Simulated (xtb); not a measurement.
## Energy and gradient calculation of C₃H₈P₂

- system: C₃H₈P₂
- method: GFN-FF (xtb 6.7.1)

The geometry comes from this level: GFN2-xTB.

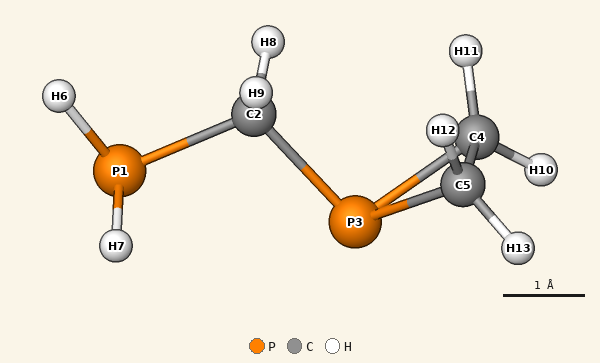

Fig. 1: The structure (ball-and-stick view, seen at a tilt; atoms are numbered from 1 in the order of the input).

**Input (coord)**
```
$coord angs
    -1.2816900     1.3539300     1.9846400  P
    -0.3399800     0.9114000     0.4398600  C
    -0.4716700    -0.9540500     0.2747900  P
    -0.1818900    -1.1196500    -1.5382900  C
     1.0579200    -1.2755400    -0.7044700  C
    -0.7419000     2.6334800     2.1175100  H
    -0.3464000     0.8111000     2.8646100  H
    -0.8254700     1.4045000    -0.4073400  H
     0.6991000     1.2410700     0.5075500  H
    -0.5748700    -2.0102600    -2.0100700  H
    -0.2770800    -0.2315600    -2.1489500  H
     1.8062300    -0.4951300    -0.7523900  H
     1.4777100    -2.2692800    -0.6274500  H
$end
```

**File detailed.inp**
```
$chrg 0
$spin 0
$end
```

Machine: 1 thread of Intel Xeon @ 2.50GHz (Skylake/Cascade Lake), 16 GiB of memory available, shared host.

Run as:
```bash
xtb coord --gff --grad --input detailed.inp -P 1 > run.log 2> xtb.err
```

**Log**
```
* xtb version 6.7.1
   ID    Z sym.   atoms
    1   15 P      1, 3
    2    6 C      2, 4, 5
    3    1 H      6-13

           -------------------------------------------------
          |                Calculation Setup                |
           -------------------------------------------------

          program call               : xtb coord --gff --grad --input detailed.inp -P 1
          coordinate file            : coord
          omp threads                :                     1

          ==================== Thresholds ====================
          CN  :   150.00000
          rep :   500.00000
          disp:  2500.00000
          HB1 :   250.00000
          HB2 :   450.00000

          Pauling EN used:
          Z : 1  EN :  2.20
          Z : 6  EN :  2.55
          Z :15  EN :  2.19
          electric field strengths (au): 0.000

           -------------------------------------------------
          |           Force Field Initialization            |
           -------------------------------------------------

          distances ...
          ----------------------------------------
          generating topology and atomic info file ...
          pair mat ...
          computing topology distances matrix with Floyd-Warshall algo ...
          making topology EEQ charges ...
          #fragments for EEQ constrain: 1
          ----------------------------------------
          generating topology and atomic info file ...
          pair mat ...
          computing topology distances matrix with Floyd-Warshall algo ...
          making topology EEQ charges ...
          #fragments for EEQ constrain: 1
          rings ...
          # BATM   78
          # H in HB   2

  atom   neighbors  erfCN metchar sp-hybrid imet pi  qest     coordinates
    1  P       3    3.11   0.02         3    0    0  -0.012   -2.422043    2.558557    3.750426
    2  C       4    3.49   0.00         3    0    0  -0.053   -0.642469    1.722296    0.831215
    3  P       3    3.11   0.02         3    0    0   0.015   -0.891327   -1.802893    0.519278
    4  C       4    3.49   0.00         3    0    0  -0.047   -0.343722   -2.115832   -2.906947
    5  C       4    3.49   0.00         3    0    0  -0.047    1.999179   -2.410421   -1.331255
    6  H       1    0.98   0.00         0    0    0   0.008   -1.401988    4.976556    4.001514
    7  H       1    0.98   0.00         0    0    0   0.008   -0.654601    1.532757    5.413328
    8  H       1    0.97   0.01         0    0    0   0.022   -1.559912    2.654120   -0.769761
    9  H       1    0.97   0.01         0    0    0   0.022    1.321108    2.345282    0.959130
   10  H       1    0.97   0.00         0    0    0   0.021   -1.086347   -3.798841   -3.798482
   11  H       1    0.97   0.00         0    0    0   0.021   -0.523605   -0.437585   -4.060927
   12  H       1    0.97   0.00         0    0    0   0.021    3.413280   -0.935660   -1.421811
   13  H       1    0.97   0.00         0    0    0   0.021    2.792467   -4.288318   -1.185709

          #atoms :   13
          #bonds :   13
          #angl  :   24
          #tors  :   32
          #nmol  :   1
          #optfrag :   1
           -------------------------------------------------
          |                   G F N - F F                   |
          |          A general generic force-field          |
          |                  Version 1.0.3                  |
           -------------------------------------------------
          Number of HB bonds (bound hydrogen)     0
          Number of HB bonds (unbound hydrogen)   12
          Number of XB bonds                      0

 E+G (total)                   0 d,  0 h,  0 min,  0.000 sec
 distance/D3 list               ...        0 min,  0.000 sec (  0.909%)
 non bonded repulsion           ...        0 min,  0.000 sec ( 12.188%)
 dCN                            ...        0 min,  0.000 sec (  3.825%)
 EEQ energy and q               ...        0 min,  0.000 sec ( 13.615%)
 D3                             ...        0 min,  0.000 sec ( 10.405%)
 EEQ gradient                   ...        0 min,  0.000 sec (  3.797%)
 bonds                          ...        0 min,  0.000 sec ( 11.738%)
 bend and torsion               ...        0 min,  0.000 sec ( 14.398%)
 bonded ATM                     ...        0 min,  0.000 sec ( 10.599%)
 HB/XB (incl list setup)        ...        0 min,  0.000 sec ( 13.665%)

         :::::::::::::::::::::::::::::::::::::::::::::::::::::
         ::                     SUMMARY                     ::
         :::::::::::::::::::::::::::::::::::::::::::::::::::::
         :: total energy              -1.718175956240 Eh    ::
         :: gradient norm              0.035824121808 Eh/a0 ::
         ::.................................................::
         :: bond energy               -1.811626775234 Eh    ::
         :: angle energy               0.029290733632 Eh    ::
         :: torsion energy             0.003611644260 Eh    ::
         :: repulsion energy           0.071326224540 Eh    ::
         :: electrostat energy        -0.003210110091 Eh    ::
         :: dispersion energy         -0.007585174966 Eh    ::
         :: HB energy                 -0.000000000580 Eh    ::
         :: XB energy                  0.000000000000 Eh    ::
         :: bonded atm energy          0.000017502199 Eh    ::
         :: external energy            0.000000000000 Eh    ::
         :: add. restraining           0.000000000000 Eh    ::
         :: total charge              -0.000000000000 e     ::
         :::::::::::::::::::::::::::::::::::::::::::::::::::::

           -------------------------------------------------
          |                Property Printout                |
           -------------------------------------------------

molecular dipole:
                 x           y           z       tot (Debye)
 q only:        0.057       0.020      -0.036       0.179

           -------------------------------------------------
          | TOTAL ENERGY               -1.718175956240 Eh   |
          | GRADIENT NORM               0.035824121808 Eh/α |
           -------------------------------------------------
########################################################################
[WARNING] Runtime exception occurred
-1- gfnff_setup: Could not read topology file.
########################################################################

------------------------------------------------------------------------
------------------------------------------------------------------------
 total:
 *  cpu-time:     0 d,  0 h,  0 min,  0.004 sec
 * ratio c/w:     1.000 speedup
 SCF:
 *  cpu-time:     0 d,  0 h,  0 min,  0.001 sec
 * ratio c/w:     1.000 speedup
```

**Standard error**
```
normal termination of xtb
```

**Results in brief**

- outcome: converged
- total energy: −1.718176 hartree
- dispersion energy: −0.007585 hartree
- largest force: 0.847 eV/Å
- dipole moment: 0.18 D
- peak memory: 0.07 GiB
